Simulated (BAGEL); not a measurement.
# singlet C2H6B+, step by step

Aim: a single-point energy (singlet C2H6B+, HF/def2-SVP), then a single-point energy (doublet C2H6B, NEVPT2(3,3)/def2-SVP), then the energy (doublet C2H6B, CASPT2(3,3)/def2-SVP) of C2H6B. 

The results are computed with BAGEL 1.2.2.

6 further runs of the same task are left out: 6 set aside as unsound or not needed.

## Step 1: The structure to begin with

C2H6B+: 9 atoms, total charge +1, spin state singlet. As SMILES of the parent species, `[BH]CC`. The B1–H4 distance was set to 1.615 Å, away from the relaxed value. That shape belongs to the parent species and isn't relaxed for this state. At this shape a bond of the SMILES string is far longer than usual.

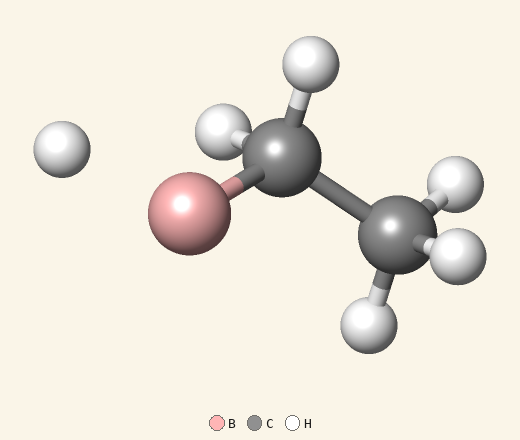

The structure, seen from a chosen angle (boron pink, carbon grey, hydrogen white).

## Step 2: The energy at HF/def2-SVP (density fitting with svp-jkfit) (run 1)

calc.json

```json
{ "bagel" : [

{
  "title" : "molecule",
  "basis" : "svp",
  "df_basis" : "svp-jkfit",
  "geometry" : [
    { "atom" : "B", "xyz" : [ -2.34361566,  0.45509140, -0.68454195 ] },
    { "atom" : "C", "xyz" : [  0.47736750,  0.13308207, -0.07416041 ] },
    { "atom" : "C", "xyz" : [  1.28465850, -1.90479858,  1.79515667 ] },
    { "atom" : "H", "xyz" : [ -3.61995936,  2.47024999, -2.58949171 ] },
    { "atom" : "H", "xyz" : [  1.42827768, -0.12373171, -1.91210804 ] },
    { "atom" : "H", "xyz" : [  1.14085034,  2.01203676,  0.54018955 ] },
    { "atom" : "H", "xyz" : [  3.33236572, -1.93257755,  2.06009627 ] },
    { "atom" : "H", "xyz" : [  0.70375669, -3.77468258,  1.14414602 ] },
    { "atom" : "H", "xyz" : [  0.41066016, -1.60149754,  3.63952937 ] }
  ]
},
{ "title" : "hf", "charge" : 1 },
{ "title" : "print", "file" : "orbitals.molden", "orbitals" : true }

]}
```

Run with:

```sh
$ BAGEL_NUM_THREADS=1 BAGEL calc.json > calc.out
```

The log of the run:

```text
* using 1 threads per process

  ===============================================================
  ===============================================================

  *** Geometry ***

  { "atom" : "B", "xyz" : [     -2.343616,      0.455091,     -0.684542 ] },
  { "atom" : "C", "xyz" : [      0.477368,      0.133082,     -0.074160 ] },
  { "atom" : "C", "xyz" : [      1.284658,     -1.904799,      1.795157 ] },
[... 5 lines of this table left out ...]
  { "atom" : "H", "xyz" : [      0.410660,     -1.601498,      3.639529 ] },

  Number of auxiliary basis functions:      333

  Since a DF basis is specified, we compute 2- and 3-index integrals:
    o Being stored without compression. Storage requirement is 0.014 GB

  Number of basis functions:       72
  Number of electrons      :       23

    * METHOD: MOLECULE                             0.09

  *** RHF ***

  === Nuclear Repulsion ===
    62.2590429585

      * DIIS with orbital gradients will be used.

  === RHF iteration (svp) ===
      0       -103.31949440          0.01547843           0.02
      1       -103.41688286          0.00701594           0.02
      2       -103.43205537          0.00172288           0.02
[... 10 lines of this table left out ...]
     13       -103.43374852          0.00000001           0.02
    * SCF iteration converged.

    * Permanent dipole moment:
           (    1.594323,    -0.781519,     0.867064) a.u.

    * METHOD: HF                                   0.31

    * METHOD: PRINT                                0.01

  ===============================================================
```

It took 0.55 s on 1 thread of Arm Neoverse V2, shared host; peak memory 0.14 GiB.

## Step 3: Doublet neutral C2H6B: a single-point energy at NEVPT2(3,3)/def2-SVP (density fitting with svp-jkfit) (run 2)

input.json

```json
{ "bagel": [

{
  "title": "molecule",
  "basis": "svp",
  "df_basis": "svp-jkfit",
  "angstrom": false,
  "geometry": [
    { "atom": "B", "xyz": [ -2.34361566,  0.45509140, -0.68454195 ] },
    { "atom": "C", "xyz": [  0.47736750,  0.13308207, -0.07416041 ] },
    { "atom": "C", "xyz": [  1.28465850, -1.90479858,  1.79515667 ] },
    { "atom": "H", "xyz": [ -3.61995936,  2.47024999, -2.58949171 ] },
    { "atom": "H", "xyz": [  1.42827768, -0.12373171, -1.91210804 ] },
    { "atom": "H", "xyz": [  1.14085034,  2.01203676,  0.54018955 ] },
    { "atom": "H", "xyz": [  3.33236572, -1.93257755,  2.06009627 ] },
    { "atom": "H", "xyz": [  0.70375669, -3.77468258,  1.14414602 ] },
    { "atom": "H", "xyz": [  0.41066016, -1.60149754,  3.63952937 ] }
  ]
},
{ "title": "hf", "charge": 1 },
{
  "title": "casscf",
  "nstate": 1,
  "nact": 3,
  "nclosed": 10,
  "charge": 0,
  "nspin": 1,
  "active": [8, 12, 14],
  "maxiter": 200,
  "natocc": true
},
{
  "title": "nevpt2",
  "nstate": 1,
  "nact": 3,
  "nclosed": 10,
  "charge": 0,
  "nspin": 1,
  "active": [8, 12, 14],
  "maxiter": 200,
  "natocc": true,
  "ncore": 3
},
{ "title": "print", "file": "orbitals.molden", "orbitals": true }

]}
```

Run with:

```sh
$ BAGEL_NUM_THREADS=1 BAGEL input.json > input.out
```

The log of the run:

```text
* using 1 threads per process

  ===============================================================
  ===============================================================

  *** Geometry ***

  { "atom" : "B", "xyz" : [     -2.343616,      0.455091,     -0.684542 ] },
  { "atom" : "C", "xyz" : [      0.477368,      0.133082,     -0.074160 ] },
  { "atom" : "C", "xyz" : [      1.284658,     -1.904799,      1.795157 ] },
[... 5 lines of this table left out ...]
  { "atom" : "H", "xyz" : [      0.410660,     -1.601498,      3.639529 ] },

[... 23 lines left out ...]
    * SCF iteration converged.
[... 1 line left out ...]
    * Permanent dipole moment:
[... 28 lines left out ...]
    * Second-order optimization converged. *
[... 11 lines left out ...]
     * ci vector, state   0, <S^2> = 0.7500
[... 4 lines left out ...]
    * METHOD: CASSCF                               1.31

    * freezing 3 orbitals

  === DF-NEVPT2 calculation ===

    * 3-index integral transformation done
    * assembly done

      NEVPT2 correlation energy:   -0.3337689993      0.09

          (+0)     -0.2907479312
          (+0)'    -0.0055358330
          (+1)     -0.0063327397
          (+1)'    -0.0001838755
          (+2)     -0.0001687036
          (-1)     -0.0164617486
          (-1)'    -0.0035031036
          (-2)     -0.0108350641

      NEVPT2 total energy:       -104.0742527431

    * METHOD: NEVPT2                               0.14

    * METHOD: PRINT                                0.01

  ===============================================================
```

Run time: 2 s. Hardware: 1 thread of Arm Neoverse V2, shared host; peak memory 0.14 GiB.

## Step 4: Doublet neutral C2H6B: the energy at CASPT2(3,3)/def2-SVP (density fitting with svp-jkfit) (run 3)

job.json

```json
{ "bagel": [

{
  "title": "molecule",
  "basis": "svp",
  "df_basis": "svp-jkfit",
  "geometry": [
    { "atom": "B", "xyz": [    -2.34361566,     0.45509140,    -0.68454195 ] },
    { "atom": "C", "xyz": [     0.47736750,     0.13308207,    -0.07416041 ] },
    { "atom": "C", "xyz": [     1.28465850,    -1.90479858,     1.79515667 ] },
    { "atom": "H", "xyz": [    -3.61995936,     2.47024999,    -2.58949171 ] },
    { "atom": "H", "xyz": [     1.42827768,    -0.12373171,    -1.91210804 ] },
    { "atom": "H", "xyz": [     1.14085034,     2.01203676,     0.54018955 ] },
    { "atom": "H", "xyz": [     3.33236572,    -1.93257755,     2.06009627 ] },
    { "atom": "H", "xyz": [     0.70375669,    -3.77468258,     1.14414602 ] },
    { "atom": "H", "xyz": [     0.41066016,    -1.60149754,     3.63952937 ] }
  ]
},

{
  "title": "hf",
  "charge": 1
},

{
  "title": "casscf",
  "nstate": 1,
  "nact": 3,
  "nclosed": 10,
  "nspin": 1,
  "active": [8, 12, 14],
  "maxiter": 200,
  "natocc": "true"
},

{
  "title": "print",
  "file": "orbitals.molden",
  "orbitals": "true"
},

{
  "title": "smith",
  "method": "caspt2",
  "ms": "true",
  "xms": "true",
  "sssr": "true",
  "shift": 0.2,
  "shift_imag": "true",
  "ncore": 3
}

]}
```

Run with:

```sh
$ BAGEL_NUM_THREADS=1 BAGEL job.json > job.out
```

The log of the run:

```text
* using 1 threads per process

  ===============================================================
  ===============================================================

  *** Geometry ***

  { "atom" : "B", "xyz" : [     -2.343616,      0.455091,     -0.684542 ] },
  { "atom" : "C", "xyz" : [      0.477368,      0.133082,     -0.074160 ] },
  { "atom" : "C", "xyz" : [      1.284658,     -1.904799,      1.795157 ] },
[... 5 lines of this table left out ...]
  { "atom" : "H", "xyz" : [      0.410660,     -1.601498,      3.639529 ] },

[... 25 lines left out ...]
    * Permanent dipole moment:
[... 40 lines left out ...]
     * ci vector, state   0, <S^2> = 0.7500
[... 22 lines left out ...]
       #      aibj      arbs      arbi      airj      risj      airs      arst      rist         Etot      error   time
[... 8 lines left out ...]
      ------------------------------------------------------------------------------------------------------------------

    * CASPT2 energy : state  0     -104.0808719646
        w/o shift correction       -104.0788929830
        reference weight              0.8930975177

    * METHOD: SMITH                                0.28

  ===============================================================
```

It took 2.1 s on 1 thread of Arm Neoverse V2, shared host; peak memory 0.14 GiB.

## Step 5: What came out

| quantity | value |
| --- | --- |
| run 1, HF/def2-SVP: total energy | -103.43375 Eh |
| run 1, HF/def2-SVP: HOMO energy | -18.77 eV |
| run 1, HF/def2-SVP: LUMO energy | -6.55 eV |
| run 1, HF/def2-SVP: HOMO–LUMO gap | 12.22 eV |
| doublet neutral C2H6B, run 2: total energy | -104.07425 Eh |
| doublet neutral C2H6B, run 3: total energy | -104.08087 Eh |
